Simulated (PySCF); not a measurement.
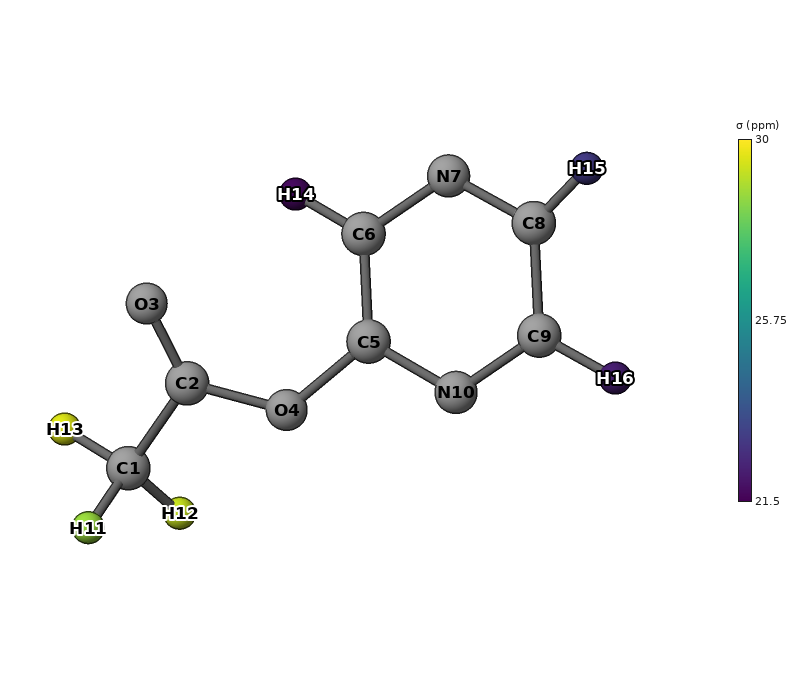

Atoms are coloured by their isotropic NMR shieldings (H only, the others grey). Geometry: a frame of a GFN2-xTB molecular-dynamics simulation, not a minimum. Level of theory: GIAO PBE0/pcSseg-1 NMR shielding, non-relativistic, gas phase (PySCF 2.14.0).

Q: Which H atom is the most shielded (lowest chemical shift)?

A: H13 (29.51 ppm).

Q: Which H atom is the least shielded (highest chemical shift)?

A: H14 (21.75 ppm).

Q: How wide is the range of H shifts?

A: 7.76 ppm.

List the isotropic NMR shieldings of the H atoms.

```json
{"atom": "H11", "σ (ppm)": "28.69"}
{"atom": "H12", "σ (ppm)": "29.27"}
{"atom": "H13", "σ (ppm)": "29.51"}
{"atom": "H14", "σ (ppm)": "21.75"}
{"atom": "H15", "σ (ppm)": "22.97"}
{"atom": "H16", "σ (ppm)": "22.25"}
```

The PBE0/pcSseg-1 NMR shielding run behind this (16 atoms in its input) took 77 s of wall time on one thread (processor not recorded).
